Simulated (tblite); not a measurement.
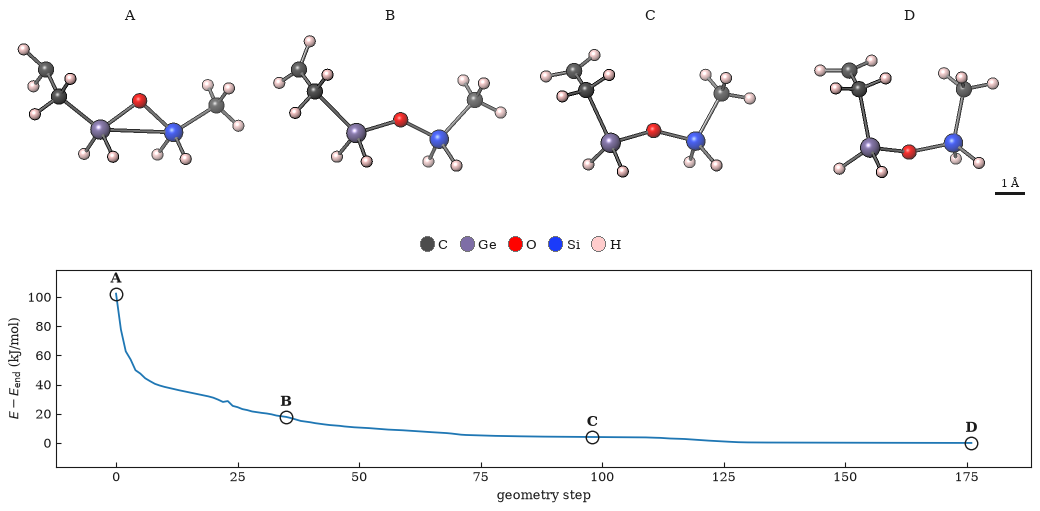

Frames of a relaxation of C₃H₁₁GeOSi (multiplicity 2), marked on the history of the run. A ball-and-stick model, seen at a tilt.

Theory: GFN2-xTB geometry optimisation, gas phase in tblite. 

**Describe the path.**

The atom that moves furthest after the best rigid fit is an H atom (2.75 Å). By element the largest moves are H 2.75 Å, O 1.85 Å, C 1.34 Å, Ge 0.75 Å, Si 0.41 Å. Near-neighbour distances that change, for instance: Ge–Si 2.783 → 3.265 Å, C–Ge 1.952 → 2.082 Å, O–Si 1.709 → 1.625 Å, C–C 1.514 → 1.437 Å. Bond angles that change, for instance: Ge–O–Si 105.9° → 151.4°, C–C–H 109.9° → 120.7°, O–Ge–H 110.1° → 100.1°. Among other motions, groups turn about Ge–O by about 125°, O–Si by about 125°. The energy falls by 102.3 kJ/mol in 176 geometry steps. From step 0 to 35: an H atom moves most (1.09 Å), energy −84.5 kJ/mol. From step 35 to 98: an H atom moves most (1.12 Å), energy −13.8 kJ/mol. From step 98 to 176: an H atom moves most (0.90 Å), energy −4.03 kJ/mol.

```json
{"step": "0", "E − E(0), kJ/mol": "0.00"}
{"step": "1", "E − E(0), kJ/mol": "-24.56"}
{"step": "2", "E − E(0), kJ/mol": "-39.55"}
{"step": "3", "E − E(0), kJ/mol": "-45.13"}
{"step": "4", "E − E(0), kJ/mol": "-52.46"}
{"step": "5", "E − E(0), kJ/mol": "-54.78"}
{"step": "6", "E − E(0), kJ/mol": "-57.98"}
{"step": "7", "E − E(0), kJ/mol": "-59.97"}
{"step": "8", "E − E(0), kJ/mol": "-61.80"}
{"step": "9", "E − E(0), kJ/mol": "-62.97"}
{"step": "10", "E − E(0), kJ/mol": "-63.91"}
{"step": "19", "E − E(0), kJ/mol": "-70.39"}
{"step": "27", "E − E(0), kJ/mol": "-79.79"}
{"step": "36", "E − E(0), kJ/mol": "-85.25"}
{"step": "45", "E − E(0), kJ/mol": "-90.28"}
{"step": "54", "E − E(0), kJ/mol": "-92.71"}
{"step": "62", "E − E(0), kJ/mol": "-94.26"}
{"step": "71", "E − E(0), kJ/mol": "-96.64"}
{"step": "80", "E − E(0), kJ/mol": "-97.57"}
{"step": "89", "E − E(0), kJ/mol": "-98.00"}
{"step": "97", "E − E(0), kJ/mol": "-98.24"}
{"step": "106", "E − E(0), kJ/mol": "-98.40"}
{"step": "115", "E − E(0), kJ/mol": "-99.33"}
{"step": "124", "E − E(0), kJ/mol": "-101.05"}
{"step": "132", "E − E(0), kJ/mol": "-101.99"}
{"step": "141", "E − E(0), kJ/mol": "-102.10"}
{"step": "150", "E − E(0), kJ/mol": "-102.15"}
{"step": "159", "E − E(0), kJ/mol": "-102.20"}
{"step": "167", "E − E(0), kJ/mol": "-102.24"}
{"step": "176", "E − E(0), kJ/mol": "-102.30"}
```

The GFN2-xTB geometry optimisation behind this (17 atoms in its input) took 1.1 s (wall time) on one thread of Arm Neoverse V2, with a peak memory of 0.18 GiB. The host was shared with other jobs, which can slow a run.
